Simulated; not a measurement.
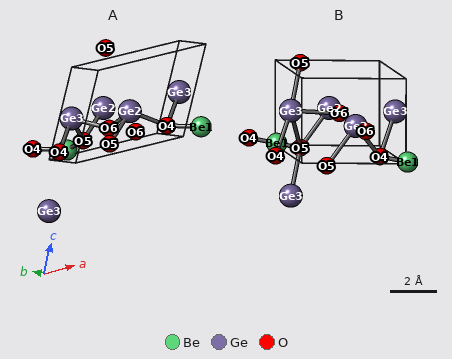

Two geometries of solid BeGe₂O₃ (built on the LaAl2Cu3-65 type type), drawn at one scale. One is the start of a relaxation, the other its converged end. The picture is a ball-and-stick view of the cell of the calculation, seen slightly off an axis.

Theory: DFT, PBEsol, plane waves, PAW. Settings: plane-wave cutoff 420 eV; k-point mesh 4 × 4 × 4; occupations fermi dirac; smearing width 0.05 eV; no spin polarisation; cell and atoms relaxed; force threshold 0.01 eV/Å; at most 120 steps.

> Which geometry has the lower energy?

Structure A is the relaxed one. Case: shaken. Over 51 accepted moves (61 points after the start) the energy falls by 616 meV per atom. The largest force component goes from 5.6 to 0.0071 eV/Å. The pressure goes from 1.95 to 0.00 GPa. The line search rejected the trial steps at points 8, 39, 42, 53 of the run, counted from 0. The SCF was repeated 6 times at an unchanged geometry on a basis and grid sized afresh for the cell, which shifted the energy by 16.7 meV per atom at most. O6 moves most relative to the cell: 1.40 Å along [−2 −2 −3]. By element the largest moves are O 1.40 Å, Be 0.81 Å, Ge 0.64 Å. Cell: a 4.629 → 4.928 Å (+6.5 %), b 4.583 → 4.916 Å (+7.3 %), c 3.832 → 4.374 Å (+14.1 %), α 90.1° → 106.1°, β 90.0° → 62.3°, γ 107.2° → 107.4°. Volume +13.8 %. Among the contacts that change: Be1–O6 3.216 → 1.653 Å, Ge2–O6 2.351 → 3.468 Å, Ge3–O5 2.412 → 3.504 Å, Ge3–O5 (another image) 2.438 → 1.936 Å. New near contacts form, among them: Be1–O6 (3.22 → 1.65 Å). Bond angles that change, for instance: O4–Be1–O5 179.0° → 133.7°, Be1–O4–Ge2 104.0° → 139.4°, O4–Ge3–O6 104.3° → 78.0°. The space group stays P1 (No. 1).

Time and hardware: the PBEsol relaxation behind this (6 atoms in its input) took 2.5 min of wall time on 2 threads of Intel Xeon 6975P-C (Granite Rapids), with a peak memory of 0.47 GiB. Command: `dft run input.yaml --threads 2 --pin off --max-ram 2211MiB --backend cpu --events-out ev --progress --plain --runs-dir out`. The host was shared with other jobs. The program was a development build.
